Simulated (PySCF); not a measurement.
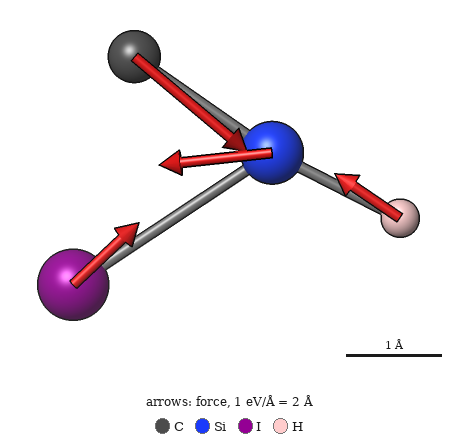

Starting geometry of CHISi with the computed forces as red arrows. Style: ball-and-stick. Shown at a tilt.

Theory: RKS PBE0-D4/def2-TZVP, density fitting in PySCF. 

Question: What follows when this structure is relaxed?

Answer: It isn't relaxed: the largest force vector, on the C atom, is 0.78 eV/Å. The final displacements follow the starting forces only in part (cosine between the two patterns 0.74). Over 4 geometry steps the energy falls by 0.034 eV. The Si atom moves most after the best rigid fit: 0.051 Å. Largest moves by element: Si 0.051 Å, H 0.042 Å, C 0.036 Å, I 0.015 Å. Among the contacts that change: I–Si 2.540 → 2.479 Å, C–Si 1.770 → 1.740 Å, H–Si 1.513 → 1.486 Å. Among the angles between lasting bonds that change: C–Si–H 172.1° → 167.1°, I–Si–H 118.9° → 122.3°.

Cost: the PBE0-D4/def2-TZVP run behind this (4 atoms in its input) took 21 s of wall time on 2 threads of AMD EPYC 9B45. The host was shared with other jobs, which can slow a run.
